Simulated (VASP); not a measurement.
# Gap, carriers and strain in AsP, part 2 of 2

The runs below take AsP at its given cell and follow the band edges through several levels. The cell is generated by rule, not measured, and may not be a known phase.

VASP 6.6.1, plane waves and PAW; the level of theory is named at each step.

So far. Step 3 (Bands on a dense mesh): Of the bands kept, 4 cross the Fermi level on this path.

The structure was built from a prototype and need not be the compound's stable phase.

## (4) Bands with spin-orbit coupling

This step: PBEsol, spin-orbit coupling; plane waves and PAW (As, P); invented cell (VASP 6.6.1).

Spin-orbit coupling can split and shift the band edges, more so for heavy elements, so the bands are solved again with spinors.

INCAR reads:

```
SYSTEM = AsP
PREC = Accurate
ENCUT = 400
EDIFF = 1E-06
NELM = 100
ISMEAR = 0
SIGMA = 0.02
LREAL = .FALSE.
ALGO = Normal
GGA = PS
LNONCOLLINEAR = .TRUE.
MAGMOM = 0 0 0 0 0 0
NBANDS = 22
GGA_COMPAT = .FALSE.
LASPH = .TRUE.
LSORBIT = .TRUE.
LORBIT = 11
LWAVE = .FALSE.
LCHARG = .FALSE.
KPAR = 4
ISIF = 2
```

POSCAR reads:

```
AsP
1.0
    0.0000000000      2.6442600000      2.6442600000
    2.6442600000      0.0000000000      2.6442600000
    2.6442600000      2.6442600000      0.0000000000
As P
1 1
Direct
    0.0000000000      0.0000000000      0.0000000000
    0.2500000000      0.2500000000      0.2500000000
```

KPOINTS reads:

```
Automatic mesh
0
Gamma
10 10 10
0 0 0
```

KPOINTS_OPT reads:

```
Line mode
16
Line-mode
Reciprocal
  0.00000000   0.00000000   0.00000000 GAMMA
  0.50000000   0.00000000   0.50000000 X

  0.50000000   0.00000000   0.50000000 X
  0.50000000   0.25000000   0.75000000 W

  0.50000000   0.25000000   0.75000000 W
  0.37500000   0.37500000   0.75000000 K

  0.37500000   0.37500000   0.75000000 K
  0.00000000   0.00000000   0.00000000 GAMMA

  0.00000000   0.00000000   0.00000000 GAMMA
  0.50000000   0.50000000   0.50000000 L

  0.50000000   0.50000000   0.50000000 L
  0.62500000   0.25000000   0.62500000 U

  0.62500000   0.25000000   0.62500000 U
  0.50000000   0.25000000   0.75000000 W

  0.50000000   0.25000000   0.75000000 W
  0.50000000   0.50000000   0.50000000 L

  0.50000000   0.50000000   0.50000000 L
  0.37500000   0.37500000   0.75000000 K

  0.62500000   0.25000000   0.62500000 U
  0.50000000   0.00000000   0.50000000 X
```

Potentials, in the order of the species: As and P (PBE family, release 64).

Launch:

```console
$ mpirun -np 4 vasp_ncl
```

The program printed:

```text
[... set-up lines as in an earlier step ...]
 entering main loop
       N       E                     dE             d eps       ncg     rms          rms(c)
DAV:   1     0.243626969582E+02    0.24363E+02   -0.35355E+03  3212   0.634E+02
DAV:   2    -0.784963129425E+01   -0.32212E+02   -0.30845E+02  4304   0.127E+02
DAV:   3    -0.939141687397E+01   -0.15418E+01   -0.15162E+01  4202   0.247E+01
DAV:   4    -0.940372531556E+01   -0.12308E-01   -0.12301E-01  3740   0.267E+00
DAV:   5    -0.940385775335E+01   -0.13244E-03   -0.13243E-03  3938   0.272E-01    0.784E+00
DAV:   6    -0.932421858496E+01    0.79639E-01   -0.47193E-02  3744   0.133E+00    0.467E+00
DAV:   7    -0.929689461062E+01    0.27324E-01   -0.46285E-02  3864   0.130E+00    0.503E-01
DAV:   8    -0.929600091594E+01    0.89369E-03   -0.38131E-03  3596   0.433E-01    0.196E-01
DAV:   9    -0.929601190992E+01   -0.10994E-04   -0.40115E-04  3808   0.123E-01    0.631E-02
DAV:  10    -0.929599614970E+01    0.15760E-04   -0.31187E-05  3638   0.380E-02    0.163E-02
DAV:  11    -0.929599407047E+01    0.20792E-05   -0.79380E-06  3838   0.187E-02    0.521E-03
DAV:  12    -0.929599399465E+01    0.75822E-07   -0.81325E-07  2110   0.563E-03
   1 F= -.92959940E+01 E0= -.92958226E+01  d E =-.342699E-03  mag=    -0.0000     0.0000    -0.0000
 Start KPOINTS_OPT (optional k-point list driver)
k-point batch [1-73\160]
       N       E                     dE             ncg
DAV:   1     0.243284780655E+04   -0.13310E+05     3212
DAV:   2     0.129615699042E+03   -0.23032E+04     4410
DAV:   3     0.174079408521E+02   -0.11221E+03     4174
DAV:   4     0.165421699223E+02   -0.86577E+00     3752
DAV:   5     0.165331081951E+02   -0.90617E-02     3988
DAV:   6     0.165329545912E+02   -0.15360E-03     3844
DAV:   7     0.165329517449E+02   -0.28463E-05     3402
DAV:   8     0.165329515026E+02   -0.24227E-06     2794
[...]
k-point batch [147-160\160]
       N       E                     dE             ncg
DAV:   1     0.189685124434E+05   -0.43706E+04      616
DAV:   2     0.185625141891E+05   -0.40600E+03      874
DAV:   3     0.185462900881E+05   -0.16224E+02      904
DAV:   4     0.185461865590E+05   -0.10353E+00      822
DAV:   5     0.185461854529E+05   -0.11062E-02      828
DAV:   6     0.185461854348E+05   -0.18120E-04      830
DAV:   7     0.185461854345E+05   -0.29036E-06      726
```

Wall time 51 s (4 MPI ranks of Intel Xeon Platinum 8488C (Sapphire Rapids), shared host); peak memory 1.1 GiB.

OUTCAR, selected parts (step 4):

```text
The static configuration has the point symmetry T_d .

 Found     73 irreducible k-points:

   k-points           NKPTS =     73   k-points in BZ     NKDIM =     73   number of bands    NBANDS=     22

   NELECT =      10.0000    total number of electrons

 E-fermi :   7.0986

 k-point     1 :       0.0000    0.0000    0.0000
  band No.  band energies     occupation
    ...
      8       3.9952      1.00000
      9       4.4289      1.00000
     10       4.4289      1.00000
     11       7.0831      0.86345
     12       7.0831      0.86345
     13       7.2578      0.00000
     14       7.2578      0.00000
     15       7.2578      0.00000
     16       7.2578      0.00000
     17      12.7431      0.00000
    ...

 k-point     2 :       0.1000    0.0000    0.0000
  band No.  band energies     occupation
    ...
      6       3.6632      1.00000
      7       3.7990      1.00000
      8       3.7998      1.00000
      9       5.4719      1.00000
     10       5.4719      1.00000
     11       7.4111      0.00000
     12       7.4111      0.00000
     13       7.5429      0.00000
     14       7.5443      0.00000
     15       7.7312      0.00000
    ...

  Total        4.7688458      4.7688458      4.7688458      0.0000000      0.0000000     -0.0000000
  in kB      206.6243022    206.6243022    206.6243022      0.0000000      0.0000000     -0.0000000
  external PRESSURE =     206.6243022 kB  Pullay stress =       0.0000000 kB

 POSITION                                       TOTAL-FORCE (eV/Angst)
 -----------------------------------------------------------------------------------
      0.00000      0.00000      0.00000         0.000000      0.000000     -0.000000
      1.32213      1.32213      1.32213        -0.000000     -0.000000      0.000000
 -----------------------------------------------------------------------------------
    total drift:                               -0.000001     -0.000001     -0.000001

  FREE ENERGIE OF THE ION-ELECTRON SYSTEM (eV)
  ---------------------------------------------------
  free  energy   TOTEN  =        -9.2959939947 eV

  energy  without entropy=       -9.2956512953  energy(sigma->0) =       -9.29582264

 Spin-Orbit-Coupling matrix elements
 Ion:    1  E_soc:     -0.0238991
 Ion:    2  E_soc:     -0.0013003

 total charge
# of ion       s       p       d       tot
------------------------------------------
    1        1.313   1.430   0.120   2.862
    2        1.115   1.370   0.000   2.485
--------------------------------------------------
tot          2.428   2.800   0.120   5.347

 magnetization (x)
# of ion       s       p       d       tot
------------------------------------------
    1       -0.000   0.000   0.000  -0.000
    2       -0.000   0.000   0.000  -0.000
--------------------------------------------------
tot         -0.000   0.000   0.000  -0.000

 magnetization (y)
# of ion       s       p       d       tot
------------------------------------------
    1       -0.000   0.000   0.000  -0.000
    2        0.000   0.000   0.000   0.000
--------------------------------------------------
tot         -0.000   0.000   0.000  -0.000

 magnetization (z)
# of ion       s       p       d       tot
------------------------------------------
    1        0.000  -0.000   0.000  -0.000
    2        0.000  -0.000   0.000  -0.000
--------------------------------------------------
tot          0.000  -0.000   0.000  -0.000

[... 6 parts as in an earlier step ...]

[... 6 further parts left out ...]
```

LASPH is switched on together with spin-orbit coupling, so the change from the scalar run holds both.

Numbers from this step:

| Quantity | Value |
| --- | --- |
| electronic cycles | 12 |
| bands | 22 |
| irreducible k-points | 73 |
| free energy (TOTEN) | -9.296 eV |
| energy at zero smearing | -9.296 eV |
| Fermi energy | 7.099 eV |
| pressure | 20.66 GPa |

The spin moment in the PAW sphere vanishes on all atoms.

On-site spin-orbit energy by atom:

```tsv
atom	on-site spin-orbit energy (eV)
As1	-0.0239
P2	-0.0013
```

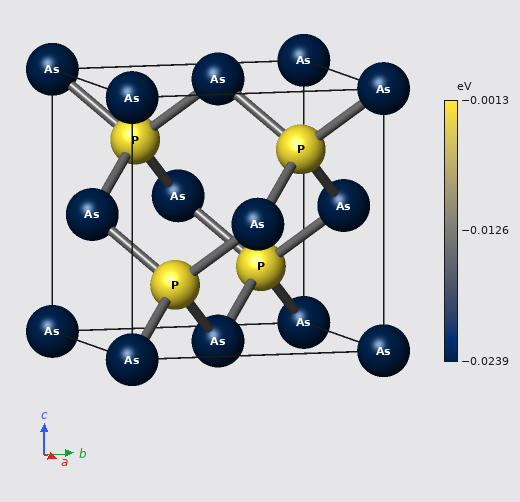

Atoms coloured by on-site spin-orbit energy. Bonds to atoms that aren't drawn are left out. Some periodic images of atoms are drawn too.

The electronic bands at the labelled points (eV, zero at the Fermi level; # counts the bands kept):

```tsv
point	#5	#6	#7	#8	#9	#10	#11	#12
Γ	-3.10	-3.10	-2.67	-2.67	-0.02	-0.02	0.16	0.16
X	-6.02	-6.02	-1.56	-1.56	-1.47	-1.47	7.06	7.06
W	-6.80	-6.79	1.74	1.77	2.23	2.42	2.44	2.44
K	-5.63	-5.63	-1.11	-1.11	1.83	1.88	5.00	5.05
Γ	-3.10	-3.10	-2.67	-2.67	-0.02	-0.02	0.16	0.16
L	-4.40	-4.40	-2.33	-2.33	1.39	1.39	1.48	1.48
U	-5.63	-5.63	-1.11	-1.11	1.83	1.88	5.00	5.05
W	-6.80	-6.79	1.74	1.77	2.23	2.42	2.44	2.44
L	-4.40	-4.40	-2.33	-2.33	1.39	1.39	1.48	1.48
K	-5.63	-5.63	-1.11	-1.11	1.83	1.88	5.00	5.05
jump to U	-5.63	-5.63	-1.11	-1.11	1.83	1.88	5.00	5.05
X	-6.02	-6.02	-1.56	-1.56	-1.47	-1.47	7.06	7.06
```

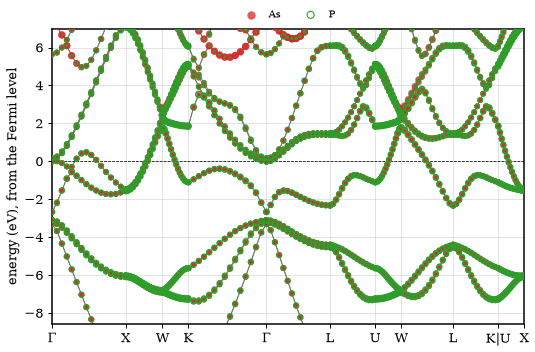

Electronic bands along the path; dots are coloured as in the legend, and their area grows with the weight.

## (5) Orbitals for bands with HSE06

This step: PBE; plane waves and PAW (As, P); invented cell (VASP 6.6.1).

The hybrid starts from PBE orbitals, which saves many expensive cycles.

INCAR reads:

```
SYSTEM = AsP
PREC = Accurate
ENCUT = 400
EDIFF = 1E-05
NELM = 100
ISMEAR = 0
SIGMA = 0.02
LREAL = .FALSE.
ALGO = Normal
GGA = PE
NBANDS = 11
LORBIT = 11
LWAVE = .TRUE.
LCHARG = .FALSE.
KPAR = 4
```

POSCAR is that of step 4.

KPOINTS reads:

```
Automatic mesh
0
Gamma
6 6 6
0 0 0
```

Launch:

```console
$ mpirun -np 4 vasp_std
```

The program printed:

```text
[banner, memory and clock lines left out]
running    4 mpi-ranks, on    1 nodes
 distrk:  each k-point on    1 cores,    4 groups
 distr:  one band on    1 cores,    1 groups

 POSCAR found type information on POSCAR AsP
 POSCAR found :  2 types and       2 ions
 LDA part: xc-table for (Slater+PW92), standard interpolation
 POSCAR, INCAR and KPOINTS ok, starting setup
 FFT: planning ... GRIDC
 FFT: planning ... GRID_SOFT
 FFT: planning ... GRID
 WAVECAR not read
 entering main loop
       N       E                     dE             d eps       ncg     rms          rms(c)
DAV:   1     0.184361740339E+02    0.18436E+02   -0.39348E+03   352   0.627E+02
DAV:   2    -0.731072644665E+01   -0.25747E+02   -0.24910E+02   474   0.107E+02
DAV:   3    -0.830952187369E+01   -0.99880E+00   -0.98567E+00   443   0.193E+01
DAV:   4    -0.831581538932E+01   -0.62935E-02   -0.62924E-02   421   0.185E+00
DAV:   5    -0.831587365459E+01   -0.58265E-04   -0.58263E-04   447   0.170E-01    0.783E+00
DAV:   6    -0.822330923945E+01    0.92564E-01   -0.14532E-01   399   0.165E+00    0.468E+00
DAV:   7    -0.819887921349E+01    0.24430E-01   -0.65163E-02   420   0.128E+00    0.868E-01
DAV:   8    -0.819753923429E+01    0.13400E-02   -0.78585E-03   387   0.451E-01    0.970E-02
DAV:   9    -0.819752958494E+01    0.96494E-05   -0.49387E-04   415   0.153E-01    0.414E-02
DAV:  10    -0.819752307415E+01    0.65108E-05   -0.32957E-05   378   0.332E-02
   1 F= -.81975231E+01 E0= -.81966220E+01  d E =-.180217E-02
 writing wavefunctions
```

The job ended after 2.4 s (4 MPI ranks; peak memory 0.51 GiB).

Parts of OUTCAR (step 5):

```text
   k-points           NKPTS =     16   k-points in BZ     NKDIM =     16   number of bands    NBANDS=     11

   NELECT =      10.0000    total number of electrons

 E-fermi :   7.6550

 k-point     1 :       0.0000    0.0000    0.0000
  band No.  band energies     occupation
    ...
      4       4.0194      2.00000
      5       4.5263      2.00000
      6       7.3109      2.00000
      7       7.3109      2.00000
      8       7.3109      2.00000
      9      12.9977      0.00000
     10      14.5094      0.00000
     11      14.5094      0.00000

  Total        5.5334120      5.5334120      5.5334120      0.0000000      0.0000000      0.0000000
  in kB      239.7513849    239.7513849    239.7513849      0.0000000      0.0000000      0.0000000
  external PRESSURE =     239.7513849 kB  Pullay stress =       0.0000000 kB

 POSITION                                       TOTAL-FORCE (eV/Angst)
 -----------------------------------------------------------------------------------
      0.00000      0.00000      0.00000         0.000000     -0.000000     -0.000000
      1.32213      1.32213      1.32213        -0.000000      0.000000      0.000000
 -----------------------------------------------------------------------------------
    total drift:                               -0.000001     -0.000001     -0.000001

  FREE ENERGIE OF THE ION-ELECTRON SYSTEM (eV)
  ---------------------------------------------------
  free  energy   TOTEN  =        -8.1975230742 eV

  energy  without entropy=       -8.1957209081  energy(sigma->0) =       -8.19662199

[... 6 parts as in an earlier step ...]

[... 10 further parts left out ...]
```

The k-mesh is coarse for a metal.

Numbers from this step:

```yaml
electronic_cycles: 10
bands: 11
irreducible_k_points: 16
free_energy_toten: -8.198 eV
energy_at_zero_smearing: -8.197 eV
fermi_energy: 7.655 eV
pressure: 23.98 GPa
```

The run ends at a pressure of 23.98 GPa.

## (6) Bands with HSE06

This step: HSE06; plane waves and PAW (As, P); invented cell (VASP 6.6.1).

A quarter of screened exact exchange corrects much of the semilocal gap error; its cost forces a coarser mesh.

INCAR reads:

```
SYSTEM = AsP
PREC = Accurate
ENCUT = 400
EDIFF = 1E-06
NELM = 100
ISMEAR = 0
SIGMA = 0.02
LREAL = .FALSE.
ALGO = Normal
LHFCALC = .TRUE.
AEXX = 0.25
GGA = PE
HFSCREEN = 0.2
LASPH = .TRUE.
NBANDS = 11
PRECFOCK = Fast
LORBIT = 11
LWAVE = .FALSE.
LCHARG = .FALSE.
KPAR = 4
ISIF = 2
```

POSCAR is that of step 5.

KPOINTS is that of step 5.

KPOINTS_OPT, as its differences from that of step 4:

```diff
@@ -1,3 +1,3 @@
 Line mode
-16
+8
 Line-mode
```

The WAVECAR or CHGCAR of an earlier step is read.

Launch:

```console
$ mpirun -np 4 vasp_std
```

The program printed:

```text
[banner, memory and clock lines left out]
running    4 mpi-ranks, on    1 nodes
 distrk:  each k-point on    1 cores,    4 groups
 distr:  one band on    1 cores,    1 groups

 POSCAR found type information on POSCAR AsP
 POSCAR found :  2 types and       2 ions
 LDA part: xc-table for (Slater+PW92), standard interpolation
 found WAVECAR, reading the header
 POSCAR, INCAR and KPOINTS ok, starting setup
 FFT: planning ... GRIDC
 FFT: planning ... GRID_SOFT
 FFT: planning ... GRID
 reading WAVECAR
 the WAVECAR file was read successfully
 initial charge from wavefunction
 entering main loop
       N       E                     dE             d eps       ncg     rms          rms(c)
DAV:   1    -0.100440194678E+02   -0.10044E+02   -0.38187E-01   378   0.461E+00    0.191E+00
DAV:   2    -0.100440425514E+02   -0.23084E-04   -0.39836E-03   411   0.476E-01    0.124E+00
DAV:   3    -0.100428791121E+02    0.11634E-02   -0.93605E-04   409   0.168E-01    0.706E-01
DAV:   4    -0.100425595272E+02    0.31958E-03   -0.34584E-04   400   0.985E-02    0.397E-01
DAV:   5    -0.100424738432E+02    0.85684E-04   -0.89192E-05   408   0.507E-02    0.222E-01
DAV:   6    -0.100424506078E+02    0.23235E-04   -0.21829E-05   417   0.257E-02    0.124E-01
DAV:   7    -0.100424450762E+02    0.55316E-05   -0.52664E-06   411   0.130E-02    0.702E-02
DAV:   8    -0.100424436228E+02    0.14534E-05   -0.12951E-06   215   0.685E-03    0.403E-02
DAV:   9    -0.100424435743E+02    0.48554E-07   -0.53396E-07   203   0.477E-03
   1 F= -.10042444E+02 E0= -.10041914E+02  d E =-.105974E-02
 Start KPOINTS_OPT (optional k-point list driver)
k-point batch [1-16\80]
       N       E                     dE             ncg
DAV:   1     0.277892465720E+03   -0.41188E+04      352
DAV:   2    -0.132813933266E+03   -0.41071E+03      457
DAV:   3    -0.156457160323E+03   -0.23643E+02      488
DAV:   4    -0.156760261427E+03   -0.30310E+00      470
DAV:   5    -0.156762772962E+03   -0.25115E-02      483
DAV:   6    -0.156762794093E+03   -0.21131E-04      467
DAV:   7    -0.156762794340E+03   -0.24773E-06      461
[...]
k-point batch [65-80\80]
       N       E                     dE             ncg
DAV:   1     0.204272962037E+03   -0.52047E+04      352
DAV:   2    -0.206271187035E+03   -0.41054E+03      439
DAV:   3    -0.229874827006E+03   -0.23604E+02      477
DAV:   4    -0.230165296365E+03   -0.29047E+00      503
DAV:   5    -0.230167307065E+03   -0.20107E-02      497
DAV:   6    -0.230167321952E+03   -0.14887E-04      481
DAV:   7    -0.230167322111E+03   -0.15892E-06      446
```

The job ended after 4.3 min (4 MPI ranks; peak memory 1.1 GiB).

OUTCAR, selected parts (step 6):

```text
   k-points           NKPTS =     16   k-points in BZ     NKDIM =    216   number of bands    NBANDS=     11

   NELECT =      10.0000    total number of electrons

  exchange ACFDT corr.  =         0.00000000  see jH, gK, PRB 81, 115126

 E-fermi :   7.7101

 k-point     1 :       0.0000    0.0000    0.0000
  band No.  band energies     occupation
    ...
      4       3.4528      2.00000
      5       4.2149      2.00000
      6       7.3867      2.00000
      7       7.3867      2.00000
      8       7.3867      2.00000
      9      13.3519      0.00000
     10      15.1351      0.00000
     11      15.1351      0.00000

  Total        4.8387958      4.8387958      4.8387958     -0.0000000      0.0000000      0.0000000
  in kB      209.6550944    209.6550944    209.6550944     -0.0000000      0.0000000      0.0000000
  external PRESSURE =     209.6550944 kB  Pullay stress =       0.0000000 kB

 POSITION                                       TOTAL-FORCE (eV/Angst)
 -----------------------------------------------------------------------------------
      0.00000      0.00000      0.00000         0.000000      0.000000      0.000000
      1.32213      1.32213      1.32213        -0.000000     -0.000000     -0.000000
 -----------------------------------------------------------------------------------
    total drift:                                0.000000     -0.000000     -0.000000

  FREE ENERGIE OF THE ION-ELECTRON SYSTEM (eV)
  ---------------------------------------------------
  free  energy   TOTEN  =       -10.0424435743 eV

  energy  without entropy=      -10.0413838330  energy(sigma->0) =      -10.04191370

[... 7 parts as in an earlier step ...]

[... 9 further parts left out ...]
```

This step gave:

* electronic cycles: 9
* free energy (TOTEN): -10.04 eV
* energy at zero smearing: -10.04 eV
* Fermi energy: 7.710 eV
* pressure: 20.97 GPa

Electronic bands along the path, in eV, zero at the Fermi level; # counts the bands kept:

```tsv
point	#1	#2	#3	#4	#5	#6	#7	#8
Γ	-4.26	-4.26	-4.26	-3.50	-0.32	-0.32	-0.32	5.64
X	-14.33	-7.45	-7.45	-2.27	-2.06	7.47	7.47	9.61
W	-14.22	-8.33	-8.29	1.51	2.17	2.25	2.48	8.92
K	-13.82	-8.79	-6.98	-1.70	1.61	5.16	5.21	6.11
Γ	-4.26	-4.26	-4.26	-3.50	-0.32	-0.32	-0.32	5.64
L	-12.86	-5.69	-5.69	-3.12	1.20	1.20	6.21	8.95
U	-13.82	-8.79	-6.98	-1.70	1.61	5.16	5.21	6.11
W	-14.22	-8.33	-8.29	1.51	2.17	2.25	2.48	8.92
L	-12.86	-5.69	-5.69	-3.12	1.20	1.20	6.21	8.95
K	-13.82	-8.79	-6.98	-1.70	1.61	5.16	5.21	6.11
jump to U	-13.82	-8.79	-6.98	-1.70	1.61	5.16	5.21	6.11
X	-14.33	-7.45	-7.45	-2.27	-2.06	7.47	7.47	9.61
```

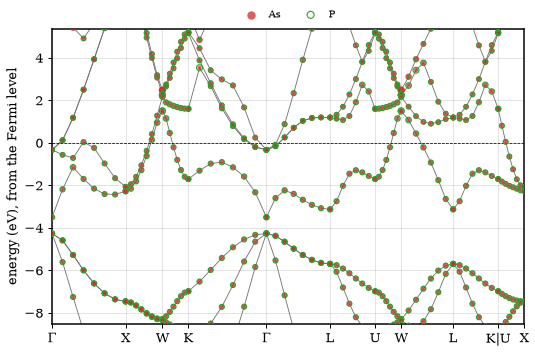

Electronic bands along the path; dots are coloured as in the legend, and their area grows with the weight.

Of the bands kept, 4 cross the Fermi level on this path.

## (7) Results

```yaml
gap_pbesol: none
gap_with_spin_orbit_coupling: none
gap_hse06_without_spin_orbit_coupling: none
```

In words: At this level the bands overlap or touch. Masses were not obtained, since there is no gap at this level. The strain response was not obtained, since there is no gap at this level.

[Lines on the potential files, build, host, timing and source positions are cut from VASP's logs without a mark.]

[Logs are printed without paths, hosts, clocks, repeated set-up lines and the standing remarks that a program may print on its own settings, such as how far it seeks lower states.]

[Hosts, paths, dates, database ids (printed as entryN), source tags and the programs' standing remarks are cut or masked in the printed files.]

[In band tables of VASP the shares of atoms and orbitals are scaled to a sum of 1 inside the atoms' spheres.]
